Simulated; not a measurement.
Single-point calculation of NdSe₂

NdSe₂ (R-3m, 3 atoms in the cell), set up with DFT, PBE, plane waves, PAW, Ueff = 6 eV on Nd f.

The structure was built on a prototype by a generator; it need not be a known phase.

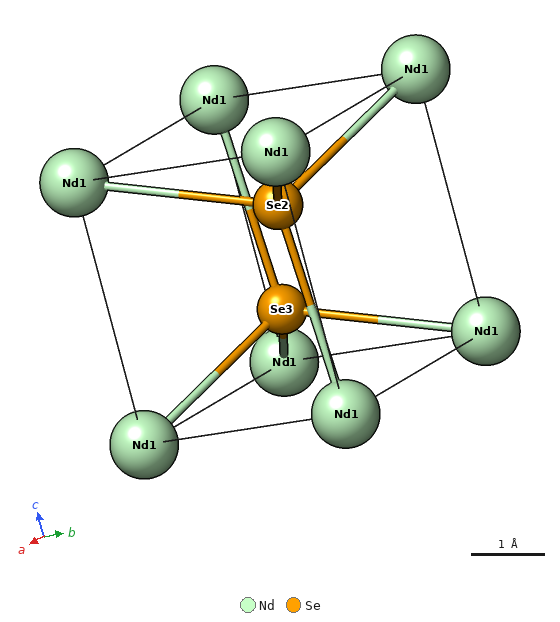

Figure 1. The input geometry (ball-and-stick view of the reduced cell, seen slightly off an axis; atoms are numbered from 1 in the order of the input). An atom can appear more than once, as a periodic image. Near neighbours in the periodic cell (some may lie outside the picture): Nd has 8 Se at 3.05 Å; Se has 4 Nd at 3.05 Å.

Input:
```yaml
crystal:
  lattice:
    - [2.487041772122, 1.435894236604, 4.072944895706]
    - [-2.487041772122, 1.435894236604, 4.072944895706]
    - [0.0, -2.871788473258, 4.072944895688]
  atoms:
    - { symbol: Nd, position: [0.0, 0.0, 0.0], spin: 3.0 }
    - { symbol: Se, position: [0.2497409043, 0.2497409043, 0.2497409043] }
    - { symbol: Se, position: [0.7502590957, 0.7502590957, 0.7502590957] }
basis:
  ecutwfc: 420
  ecutrho_ratio: 4
kpoints:
  mp_grid: { grid: [8, 8, 8] }
hamiltonian:
  xc: pbe
  hubbard: { sites: [{ species: Nd, l: f, u_eff: 6.0 }] }
scf:
  occupations: { method: cold, width: 0.3 }
  initial_density: { chi_scale: 0.3 }
  n_extra_bands: 1
output:
  forces: true
  stress: true
magnetization:
  spin_polarized: true
```

Launched with:
```bash
dft run input.yaml --threads 2 --pin off --max-ram 2662MiB --backend cpu --events-out ev --progress --plain --runs-dir out
```

Output:
```
Error: inconsistent input (scf.n_extra_bands): n_bands = 24 cannot host the net starting moment |Σ_I m_I| = 3.0000 μB: with N_el = 46 the majority spin channel must hold (N_el + |M|)/2 = 24.5000 electrons at no more than one per band — at least 25 bands (24 bands cap the reachable moment at 2·n_bands − N_el = 2.0000 μB); raise scf.n_extra_bands until at least 25 bands are solved (omitted, it auto-derives to 32) or lower the seeds (crystal.atoms[].spin / magnetization.per_species / magnetization.initial_magnetization)
```

Outcome:

```json
{"quantity": "outcome", "value": "refused by the program"}
{"quantity": "space group (tolerance 0.01 Å)", "value": "R-3m (166)"}
{"quantity": "hardware", "value": "2 threads of AMD EPYC (Zen 5), 32 GiB of memory available, shared host"}
```

What went wrong:

Settings chosen away from the usual ones: scf.occupations.method = "cold", scf.occupations.width = 0.3, scf.initial_density.chi_scale = 0.3, scf.n_extra_bands = 1. The program refused the input: “inconsistent input (scf.n_extra_bands): n_bands = 24 cannot host the net starting moment |Σ_I m_I| = 3.0000 μB: with N_el = 46 the majority spin channel must hold (N_el + |M|)/2 = 24.5000 electrons at no more than one per band — at least 25 bands (24 bands cap the reachable moment at 2·n_bands − N_el = 2.0000 μB) …”

Cost: the run behind this (3 atoms in its input) lasted 0.09 s of wall time on 2 threads of AMD EPYC 9R45 (Zen 5). The machine was shared with other jobs. The program was a development build.
